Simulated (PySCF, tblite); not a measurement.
# C4H12BO2PSi: geometry, infrared bands and NMR shifts

Wanted: the infrared bands and NMR shifts of C4H12BO2PSi (`COC(=O)P([SiH3])B(C)C`), by calculation.

Computed with tblite 0.8.0 and PySCF 2.14.0, with density-fitted response routines of our own, on a single molecule in the gas phase. Atoms count from 0, in the outputs and in this text.

## Step 1: Starting geometry

21 atoms, charge 0, multiplicity 1; geometry from: force field or distance geometry start.

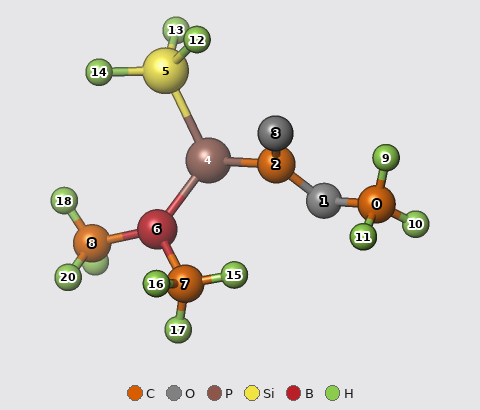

As it starts; carbon orange, oxygen grey, phosphorus brown, silicon yellow, boron red, hydrogen green, atoms numbered; sticks join atoms by distance.

## Step 2: Relaxing the molecule with GFN2-xTB

Job settings and geometry (Å):

```
{"job": {"kind": "relax", "xc": "GFN2-xTB", "basis": "xTB"}, "charge": 0, "multiplicity": 1}
C      3.568500    -0.447300    -0.246500
O      2.249300    -0.277400    -0.785300
C      1.416300     0.560200    -0.092400
O      1.720000     1.194800     0.938900
P     -0.289800     0.765700    -0.786800
Si    -0.986400     2.753300    -0.245600
B     -1.339300    -0.672900    -0.087600
C     -0.597800    -1.914500     0.606000
C     -2.889100    -0.870600    -0.344600
H      3.936100     0.534500     0.089000
H      4.209600    -0.911000    -1.020000
H      3.463900    -1.161800     0.615500
H      0.011900     3.350500     0.676500
H     -1.016200     3.652300    -1.428900
H     -2.305300     2.797600     0.388500
H      0.501700    -1.794600     0.546200
H     -0.955400    -1.904200     1.656200
H     -0.938600    -2.884700     0.155100
H     -3.389100     0.086600    -0.095700
H     -3.118400    -1.241800    -1.353400
H     -3.260900    -1.597700     0.433400
```

Launch:

```bash
OMP_NUM_THREADS=1 python probes_run.py task.json out
```

One launch serves the whole session: the jobs run in the order shown.

Output:

```text
step      E/eV     max force
  0    -769.34891    3.026
  1    -769.59001    2.798
  2    -769.73292    0.745
  3    -769.78574    0.499
  4    -769.82767    0.405
  5    -769.84844    0.337
  6    -769.87427    0.289
  7    -769.89038    0.272
  8    -769.90685    0.262
  9    -769.91982    0.282
 10    -769.93085    0.253
 11    -769.94087    0.224
 12    -769.95040    0.236
 13    -769.95868    0.247
 14    -769.96597    0.247
 15    -769.97193    0.215
 16    -769.97650    0.191
 17    -769.97955    0.125
 18    -769.98144    0.088
 19    -769.98301    0.104
 20    -769.98478    0.130
 21    -769.98682    0.116
 22    -769.98899    0.110
 23    -769.99123    0.103
 24    -769.99363    0.134
 25    -769.99618    0.137
 26    -769.99856    0.106
 27    -770.00052    0.110
 28    -770.00226    0.095
 29    -770.00406    0.114
 30    -770.00577    0.117
 31    -770.00716    0.103
 32    -770.00840    0.088
 33    -770.00987    0.113
 34    -770.01168    0.122
 35    -770.01359    0.105
 36    -770.01535    0.099
 37    -770.01716    0.102
 38    -770.01949    0.152
 39    -770.02233    0.151
 40    -770.02495    0.127
 41    -770.02694    0.091
 42    -770.02870    0.105
 43    -770.03015    0.275
 44    -770.03241    0.131
 45    -770.03409    0.118
 46    -770.03519    0.053
 47    -770.03555    0.056
 48    -770.03647    0.064
 49    -770.03699    0.059
 50    -770.03765    0.078
 51    -770.03833    0.073
 52    -770.03924    0.069
 53    -770.04034    0.075
 54    -770.04170    0.094
 55    -770.04314    0.093
 56    -770.04415    0.122
 57    -770.04478    0.138
 58    -770.04550    0.064
 59    -770.04620    0.091
 60    -770.04683    0.119
 61    -770.04767    0.112
 62    -770.04843    0.067
 63    -770.04918    0.061
 64    -770.04998    0.064
 65    -770.05101    0.075
 66    -770.05212    0.098
 67    -770.05295    0.054
 68    -770.05316    0.234
 69    -770.05401    0.055
 70    -770.05453    0.061
 71    -770.05533    0.109
 72    -770.05583    0.089
 73    -770.05618    0.032
 74    -770.05638    0.035
 75    -770.05657    0.044
 76    -770.05677    0.039
 77    -770.05699    0.036
 78    -770.05721    0.034
 79    -770.05741    0.032
 80    -770.05762    0.059
 81    -770.05793    0.064
 82    -770.05829    0.055
 83    -770.05864    0.051
 84    -770.05900    0.067
 85    -770.05946    0.073
 86    -770.06010    0.065
 87    -770.06098    0.076
 88    -770.06198    0.086
 89    -770.06295    0.096
 90    -770.06389    0.092
 91    -770.06485    0.087
 92    -770.06603    0.092
 93    -770.06772    0.093
 94    -770.06871    0.088
 95    -770.07097    0.111
 96    -770.07384    0.131
 97    -770.07818    0.168
 98    -770.07014    0.387
 99    -770.08368    0.114
100    -770.08653    0.096
101    -770.09196    0.285
102    -770.09689    0.144
103    -770.10159    0.148
104    -770.10394    0.276
105    -770.10973    0.100
106    -770.11161    0.088
107    -770.11242    0.129
108    -770.11376    0.075
109    -770.11454    0.063
110    -770.11642    0.069
111    -770.11706    0.091
112    -770.11774    0.064
113    -770.11877    0.065
114    -770.11973    0.084
115    -770.12055    0.095
116    -770.12112    0.054
117    -770.12161    0.055
118    -770.12215    0.052
119    -770.12288    0.052
120    -770.12351    0.066
121    -770.12412    0.074
122    -770.12482    0.077
123    -770.12565    0.093
124    -770.12660    0.115
125    -770.12769    0.071
126    -770.12894    0.076
127    -770.13000    0.069
128    -770.13076    0.058
129    -770.13130    0.062
130    -770.13188    0.045
131    -770.13242    0.057
132    -770.13285    0.044
133    -770.13317    0.035
134    -770.13344    0.037
135    -770.13367    0.033
136    -770.13382    0.022
137    -770.13390    0.018
138    -770.13394    0.014
139    -770.13398    0.013
140    -770.13403    0.014
141    -770.13409    0.019
142    -770.13416    0.019
143    -770.13425    0.020
144    -770.13433    0.025
145    -770.13443    0.026
146    -770.13454    0.027
147    -770.13468    0.026
148    -770.13481    0.021
149    -770.13491    0.025
150    -770.13498    0.022
151    -770.13506    0.016
152    -770.13515    0.018
153    -770.13524    0.020
154    -770.13531    0.021
155    -770.13540    0.023
156    -770.13551    0.028
157    -770.13564    0.026
158    -770.13576    0.021
159    -770.13588    0.024
160    -770.13599    0.021
161    -770.13611    0.022
162    -770.13622    0.022
163    -770.13635    0.022
164    -770.13650    0.023
165    -770.13666    0.029
166    -770.13681    0.027
167    -770.13692    0.019
168    -770.13699    0.016
169    -770.13704    0.015
170    -770.13709    0.014
171    -770.13712    0.012
172    -770.13714    0.012
173    -770.13718    0.012
174    -770.13722    0.016
175    -770.13726    0.013
176    -770.13730    0.016
177    -770.13734    0.018
178    -770.13739    0.018
179    -770.13743    0.018
180    -770.13745    0.012
181    -770.13747    0.011
182    -770.13749    0.009
```

Hardware: 1 thread of Arm Neoverse V1, shared host.

Relaxation path: (not every step is listed)

```csv
step,energy from step 0 (eV),largest force (eV/Å)
0,0.0000,3.0258
1,-0.2411,2.7979
2,-0.3840,0.7455
3,-0.4368,0.4990
4,-0.4788,0.4051
5,-0.4995,0.3371
6,-0.5254,0.2893
7,-0.5415,0.2724
8,-0.5579,0.2622
24,-0.6447,0.1336
40,-0.6760,0.1273
56,-0.6952,0.1215
72,-0.7069,0.0886
88,-0.7131,0.0856
104,-0.7550,0.2763
120,-0.7746,0.0656
136,-0.7849,0.0218
152,-0.7862,0.0180
168,-0.7881,0.0163
177,-0.7884,0.0180
178,-0.7885,0.0177
179,-0.7885,0.0177
180,-0.7885,0.0118
181,-0.7886,0.0115
182,-0.7886,0.0086
```

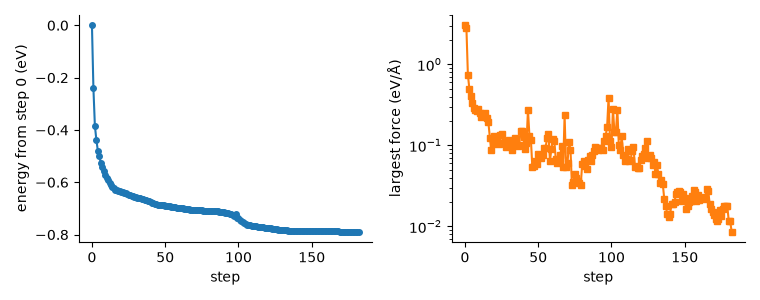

Energy and force, step by step.

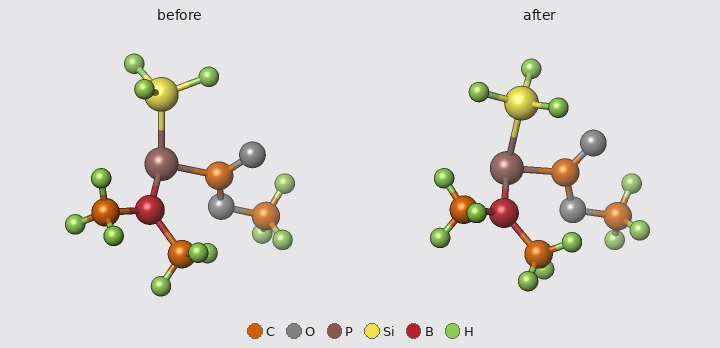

The geometry before (left) and after (right).

Distances of close pairs at the start and the end, largest changes first:

```csv
bond,before (Å),after (Å),change (Å)
P4–Si5,2.175,2.248,+0.073
C2–P4,1.853,1.809,-0.044
O1–C2,1.370,1.328,-0.041
C8–H20,1.128,1.090,-0.038
P4–B6,1.913,1.875,-0.038
C2–O3,1.248,1.211,-0.037
C7–H17,1.123,1.088,-0.035
C0–H11,1.124,1.092,-0.032
```

The final coordinates are the input of the step that follows.

## Step 3: Infrared spectrum with GFN2-xTB

Job settings and geometry (Å):

```
{"job": {"kind": "ir", "xc": "GFN2-xTB", "basis": "xTB"}, "charge": 0, "multiplicity": 1}
C      3.349777    -0.431120    -0.150780
O      2.037989    -0.352636    -0.699152
C      1.290214     0.684265    -0.339178
O      1.651413     1.577690     0.394775
P     -0.337461     0.678962    -1.128439
Si    -0.959541     2.539063    -0.030996
B     -1.220469    -0.713703    -0.235615
C     -0.434457    -1.861030     0.512658
C     -2.797110    -0.745293    -0.302639
H      3.796229     0.563530    -0.103675
H      3.921050    -1.082502    -0.807944
H      3.306320    -0.852810     0.855752
H     -0.858355     2.408475     1.422646
H     -0.129205     3.615742    -0.560335
H     -2.364117     2.749175    -0.401266
H      0.400939    -2.237102    -0.076600
H      0.000910    -1.475455     1.436951
H     -1.063044    -2.706989     0.783858
H     -3.243558     0.141984    -0.747736
H     -3.124211    -1.603408    -0.891100
H     -3.232237    -0.879898     0.687155
```

Output:

```text
mode    cm-1     km/mol
  1      31.4      0.04
  2      41.4      0.12
  3      54.8      0.35
  4      66.2      2.00
  5      78.5      0.97
  6      86.2      5.46
  7     101.9      2.83
  8     121.5      2.52
  9     184.3      0.61
 10     193.5      1.86
 11     224.5      8.60
 12     256.2      8.62
 13     276.8      3.45
 14     327.7      1.79
 15     339.1     16.35
 16     453.2     17.28
 17     481.1     14.72
 18     518.2     36.54
 19     530.4     20.65
 20     586.4     21.57
 21     616.8     37.87
 22     734.7    250.92
 23     739.0    144.56
 24     763.2    265.11
 25     776.5    130.10
 26     815.4     24.74
 27     821.8     17.90
 28     859.6     24.66
 29     866.9    113.90
 30     988.2     16.15
 31    1063.4    276.39
 32    1109.4     80.78
 33    1122.1      2.01
 34    1132.9    262.59
 35    1159.8    185.44
 36    1379.6     20.76
 37    1383.2     31.19
 38    1389.0     12.26
 39    1443.7      8.00
 40    1461.1      4.35
 41    1482.2      1.25
 42    1484.1      1.80
 43    1486.0      1.80
 44    1493.4      2.61
 45    1697.0    333.24
 46    2216.4    226.90
 47    2251.2    160.16
 48    2289.7    190.29
 49    2975.3     15.25
 50    2978.5     21.35
 51    2992.4     10.26
 52    2993.3     21.66
 53    3011.8      9.46
 54    3017.3     38.34
 55    3025.1      8.12
 56    3026.2     41.37
 57    3036.5      8.33
```

Which atoms move in the most intense modes:

```csv
cm⁻¹,km/mol,atoms
735,250.9,"H13 23 %, H12 21 %, H16 12 %"
763,265.1,"H13 45 %, H14 32 %, H12 15 %"
1063,276.4,"B6 48 %, H17 13 %"
1133,262.6,"B6 29 %, H10 15 %, C2 13 %, O1 10 %"
1160,185.4,"O1 30 %, H9 18 %, C2 16 %, H10 14 %"
1697,333.2,"C2 62 %, O3 37 %"
2216,226.9,H14 97 %
2290,190.3,H13 95 %
```

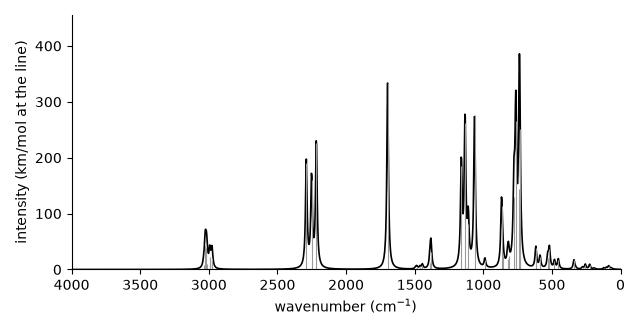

The infrared spectrum from these modes, unscaled. Lines are broadened to a width of 14 cm⁻¹ (Lorentzian).

## Step 4: Chemical shifts: PBE0/pcSseg-1

Settings changed since step 3:

```diff
@@ -1,2 +1,2 @@
-{"job": {"kind": "ir", "xc": "GFN2-xTB", "basis": "xTB"}, "charge": 0, "multiplicity": 1}
+{"job": {"kind": "nmr", "xc": "PBE0", "basis": "pcSseg-1"}, "charge": 0, "multiplicity": 1}
 C      3.349777    -0.431120    -0.150780
```

Method: GIAO PBE0/pcSseg-1 NMR shielding, non-relativistic, gas phase.

Output:

```text
coarse grid: 18296 points
cycle   1  E = -964.8793198297  dE =  1.032e+00  |g| = 9.083e-01  |ddm| = 4.045e+00
cycle   2  E = -964.5469434228  dE =  3.324e-01  |g| = 1.606e+00  |ddm| = 1.740e+00
cycle   3  E = -965.0237155440  dE = -4.768e-01  |g| = 3.089e-01  |ddm| = 1.281e+00
cycle   4  E = -965.0420603752  dE = -1.834e-02  |g| = 8.617e-02  |ddm| = 2.782e-01
cycle   5  E = -965.0432381175  dE = -1.178e-03  |g| = 2.901e-02  |ddm| = 6.867e-02
cycle   6  E = -965.0434181083  dE = -1.800e-04  |g| = 4.816e-03  |ddm| = 2.625e-02
cycle   7  E = -965.0434227544  dE = -4.646e-06  |g| = 1.518e-03  |ddm| = 5.664e-03
final grid: 166776 points
cycle   8  E = -965.1140709049  dE = -2.513e-05  |g| = 1.475e-02  |ddm| = 3.150e-02
cycle   9  E = -965.1140217266  dE =  4.918e-05  |g| = 2.166e-02  |ddm| = 2.617e-02
cycle  10  E = -965.1141139356  dE = -9.221e-05  |g| = 3.059e-03  |ddm| = 1.638e-02
cycle  11  E = -965.1141157220  dE = -1.786e-06  |g| = 4.850e-04  |ddm| = 2.296e-03
cycle  12  E = -965.1141157635  dE = -4.149e-08  |g| = 1.600e-04  |ddm| = 4.742e-04
cycle  13  E = -965.1141157684  dE = -4.909e-09  |g| = 3.545e-05  |ddm| = 1.507e-04
cycle  14  E = -965.1141157687  dE = -3.311e-10  |g| = 1.123e-05  |ddm| = 6.184e-05
converged SCF energy = -965.1141157687

GIAO shielding tensors (ppm)
atom      isotropic    diamagn.    paramagn.     s11        s22        s33       span
  0 C      133.687     243.468    -109.781    100.586    119.917    180.559     79.973
  1 O      129.402     403.684    -274.282    -65.696    221.497    232.407    298.103
  2 C       -2.884     261.358    -264.242    -93.594     14.768     70.175    163.769
  3 O     -140.961     404.612    -545.573   -483.203   -201.437    261.757    744.961
  4 P      407.378     972.314    -564.937    307.885    368.394    545.854    237.969
  5 Si     436.853     881.014    -444.162    416.762    434.057    459.738     42.976
  6 B        8.496     192.625    -184.129    -58.296    -38.178    121.961    180.256
  7 C      171.751     254.912     -83.161    151.467    179.553    184.232     32.765
  8 C      169.968     252.513     -82.545    148.347    179.170    182.386     34.039
  9 H       26.987      28.159      -1.172     22.890     25.665     32.405      9.516
 10 H       27.953      27.743       0.210     24.033     25.993     33.834      9.801
 11 H       28.035      29.760      -1.726     23.402     26.553     34.150     10.749
 12 H       27.597      30.414      -2.817     24.161     26.037     32.593      8.432
 13 H       27.498      29.797      -2.300     23.938     25.406     33.149      9.211
 14 H       27.634      30.093      -2.459     24.006     26.079     32.817      8.811
 15 H       29.830      33.605      -3.776     24.470     30.660     34.358      9.887
 16 H       30.942      33.871      -2.929     26.674     30.890     35.262      8.588
 17 H       30.535      31.457      -0.922     26.208     29.230     36.168      9.960
 18 H       30.404      31.895      -1.491     25.752     31.262     34.199      8.447
 19 H       30.764      29.372       1.391     26.883     28.412     36.996     10.113
 20 H       30.638      30.482       0.156     27.437     28.704     35.774      8.337
```

Wall time 58 s (1 thread of Arm Neoverse V1, shared host); peak memory 1.1 GiB.

Shifts follow as δ = σ(reference) − σ, with reference shieldings (ppm) from runs at the same level and on the same kind of geometry: 1H TMS 31.72, 13C TMS 186.9, 29Si TMS 349.2, 17O H2O 336.1, 31P H3PO4 318.4, 11B BF3·OEt2 100.1. The references are single molecules in the gas phase, so shifts against H2O, NH3 or PH3 are not on the usual liquid scales. Atoms listed in one row are averaged.

```csv
atoms,environment,σ (ppm),δ (ppm),δ scaled to CDCl3
C2,carbonyl carbon,-2.9,189.8,183.3
C0,methyl carbon bonded to O,133.7,53.2,50.0
"C7, C8",methyl carbon bonded to B,170.9,16.1,13.8
"H12, H13, H14",hydrogen on a silicon bonded to P,27.58,4.14,–
"H9, H10, H11",hydrogen on a methyl carbon bonded to O,27.66,4.06,3.93
"H15, H16, H17, H18, H19, H20",hydrogen on a methyl carbon bonded to B,30.52,1.20,1.23
O3,ester carbonyl oxygen,-141.0,477.0,–
O1,ester alkoxy oxygen,129.4,206.7,–
P4,"phosphorus bonded to C, B, Si",407.4,-89.0,–
Si5,"silicon bonded to P, 3 H",436.9,-87.7,–
B6,"boron bonded to 2 C, P",8.5,91.6,–
```

The scaled column applies a straight-line fit of computed shieldings to shifts measured in CDCl3 (root-mean-square error 0.16 ppm for H, 1.9 ppm for C).

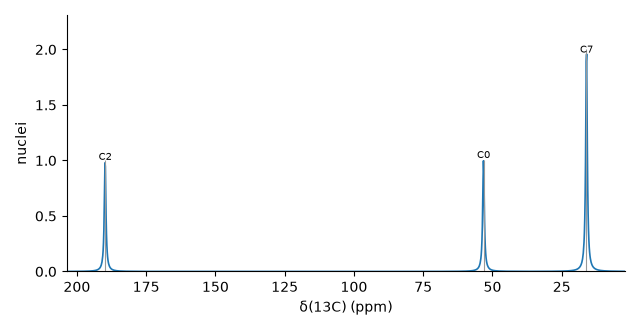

13C lines at the computed shifts, without couplings. Lines are broadened to a width of 0.69 ppm (Lorentzian).

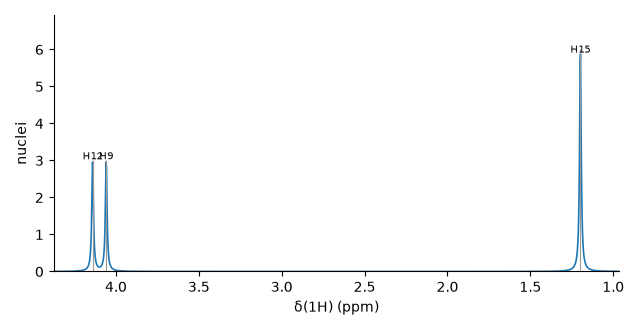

1H lines at the computed shifts, without couplings. Lines are broadened to a width of 0.01 ppm (Lorentzian).

The run also stored atomic charges by several schemes (e):

```csv
atoms,Mulliken,IAO,Hirshfeld,ESP fit
C0,-0.04,-0.22,-0.03,-0.19
O1,-0.45,-0.33,-0.09,-0.34
C2,0.31,0.34,0.16,0.83
O3,-0.42,-0.47,-0.23,-0.54
P4,-0.14,0.13,0.00,-0.53
Si5,0.43,0.45,0.26,0.43
B6,0.28,0.12,0.14,0.71
"C7, C8",-0.50,-0.57,-0.20,-0.76
```

ESP fit charges:

C0 -0.19; O1 -0.34; C2 0.83; O3 -0.54; P4 -0.53; Si5 0.43; B6 0.71; C7 -0.78; C8 -0.73; H9 0.12; H10 0.14; H11 0.12; H12 -0.11; H13 -0.07; H14 -0.11; H15 0.19; H16 0.17; H17 0.18; H18 0.19; H19 0.17; H20 0.16

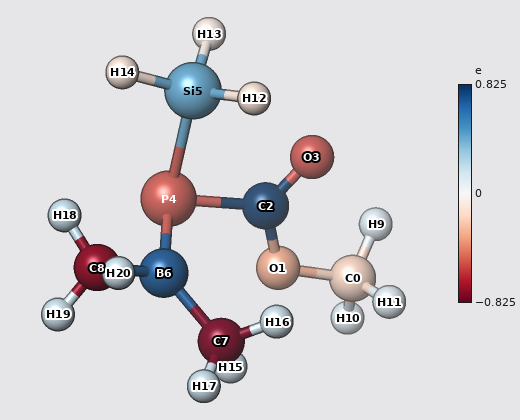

ESP fit charges, as colours on the atoms.

Mayer bond orders: C0–O1 0.86, O1–C2 1.10, C2–O3 1.82, C2–P4 0.90, P4–Si5 0.87, P4–B6 1.06, B6–C7 1.06, B6–C8 1.07.

Orbitals, density, ELF and potential are computed afterwards from the orbital file.

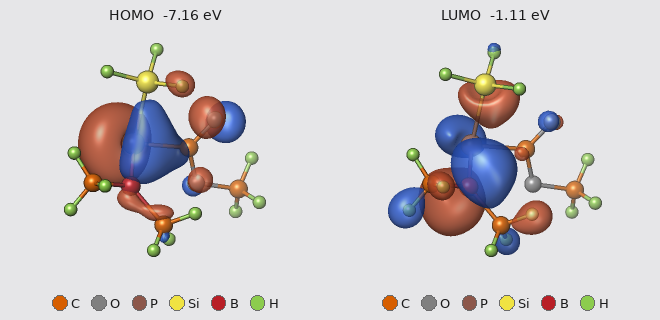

Frontier orbitals at PBE0/pcSseg-1; each surface holds 70 % of the orbital's density, blue and red mark the sign.

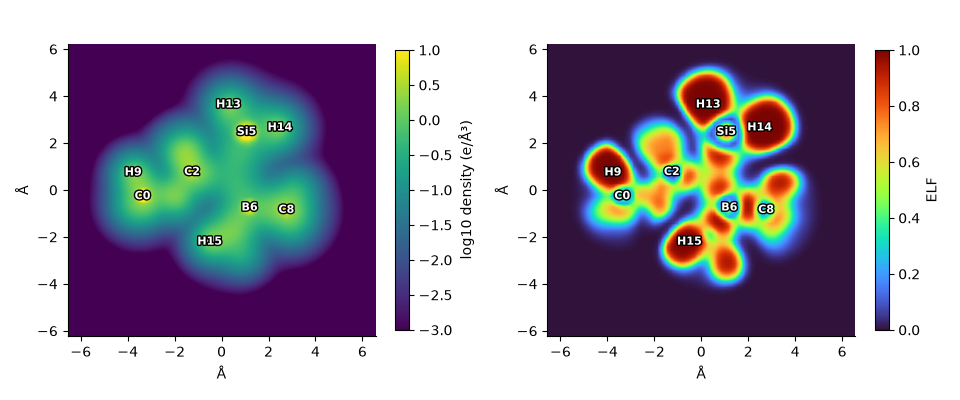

Density (left) and ELF (right) in a plane through or near 9 of the atoms.

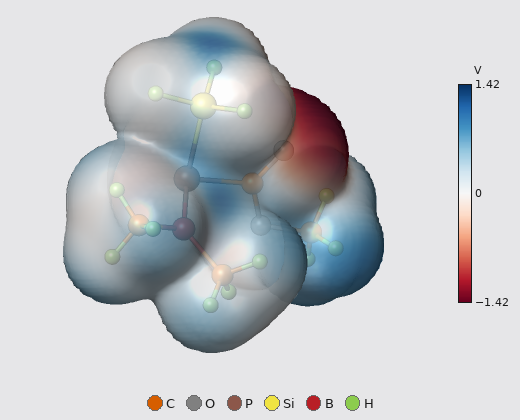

The potential that a unit positive charge feels on the 0.002 e/bohr³ surface, from -1.42 V near O3 to 1.01 V near H10.

## Step 5: Results

| quantity | value |
| --- | --- |
| strongest single infrared mode (GFN2-xTB) | 1697 cm⁻¹, 333 km/mol |
| zero-point energy (GFN2-xTB) | 95.8 kcal/mol |
| 13C shifts against TMS (PBE0/pcSseg-1) | 189.8, 53.2, 16.1 ppm |
| 1H shifts against TMS (PBE0/pcSseg-1) | 4.14, 4.06, 1.20 ppm |
| 17O shifts against H2O (PBE0/pcSseg-1) | 477.0, 206.7 ppm |
| 31P shifts against H3PO4 (PBE0/pcSseg-1) | -89.0 ppm |
| 29Si shifts against TMS (PBE0/pcSseg-1) | -87.7 ppm |
| 11B shifts against BF3·OEt2 (PBE0/pcSseg-1) | 91.6 ppm |
| surface potential, least and greatest | -1.42 V and 1.01 V |

Relaxing lowered the energy by 0.789 eV in 182 steps; the bonded pair that moved most is P4–Si5, from 2.175 to 2.248 Å. No mode is imaginary among the 57: a minimum at this level. The strongest single mode, at 1697 cm⁻¹, moves mainly C2 and O3. Unscaled tight-binding wavenumbers are off by several per cent, some by more. Its intensities can rank the bands wrongly. At PBE0/pcSseg-1: The widest tensor belongs to O3: span 745 ppm, with a paramagnetic part of -546 ppm. At PBE0/pcSseg-1, counted by nearest atom on the grid, the HOMO lies on P4 56 %; O3 15 %, the LUMO on B6 51 %; P4 11 %.
